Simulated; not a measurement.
## arsenene bilayer, AB: gap against displacement field D/eps0, fitted and tested on a withheld row

System: arsenene bilayer, AB, 4 As in the cell. Cell as run: a = 3.669, b = 3.669, c = 40.726 Å, angles 90.0, 90.0, 120.0°, 4 atoms. From the study “The arsenene bilayer (AB) between two gates”.

Method: plane-wave DFT, PBE-D3(BJ), built-in PAW; response to a displacement field between two gates. Spin-orbit coupling is left out.

The smaller of the gaps on the path and on the k-mesh, counted as 0 under 0.03 eV.

Computed values, one withheld:

| displacement field D/eps0 (V/nm) | gap (eV) |
| --- | --- |
| -3.619 | 0.0866 |
| -1.8095 | 0.0864 |
| 0 | ? |
| 1.8095 | 0.0864 |
| 3.619 | 0.0866 |
| 5.4285 | 0.0869 |

Q: Fit the rows given and predict the gap at displacement field D/eps0 = 0 V/nm.

**Law.** A field shifts band edges to first order where they sit on different layers and to second order through mixing, so the gap is fitted as a parabola in the field. In symbols, E_g = c0 + c1 D + c2 D², with gap in eV.

**Fit.** Least squares on 5 rows gives c0 = 0.0863409, c1 = -8.0743e-7 and c2 = 1.9286e-5.

| displacement field D/eps0 (V/nm) | computed | fit | computed − fit |
| --- | --- | --- | --- |
| -3.619 | 0.0866 | 0.08660 | 0.00000 |
| -1.8095 | 0.0864 | 0.08641 | -0.00001 |
| 1.8095 | 0.0864 | 0.08640 | 0.00000 |
| 3.619 | 0.0866 | 0.08659 | 0.00001 |
| 5.4285 | 0.0869 | 0.08690 | 0.00000 |

The linear term is -8.1e-7 eV per V/nm and the quadratic one 1.9e-5 eV per (V/nm)².

**Prediction.** At displacement field D/eps0 = 0 V/nm the law predicts 0.08634 eV. The computed value is 0.0863 eV, within one unit of its last digit of the prediction. The row lies between fitted rows, so this is an interpolation. The miss is of the size of the rounding of the printed values.

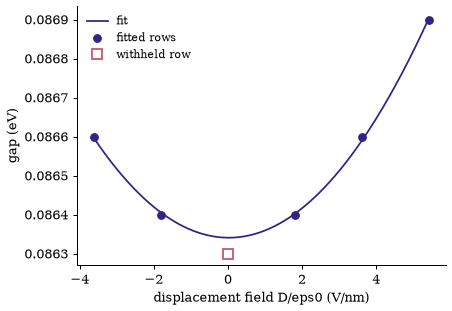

The rows, the fitted law and the withheld row.

Measured cost of this study's runs, whether or not they are used above (PBE-D3(BJ), As, 4 atoms, k-mesh 48×48×1, cutoff 420 eV), all on 8 threads of Arm Neoverse V1, shared host:

| run | runs | wall time |
| --- | --- | --- |
| SCF, bands and DOS | 3 | 73 to 82 s each |
| SCF and bands | 3 | 78 to 79 s each |

[Hosts, paths, dates, database ids (printed as entryN), source tags and the programs' standing remarks are cut or masked in the printed files.]

[Maps of the electrostatic potential energy from the program leave out the sawtooth potential of an applied field or a dipole correction, so their vacuum need not be flat; planar profiles and work functions include it.]
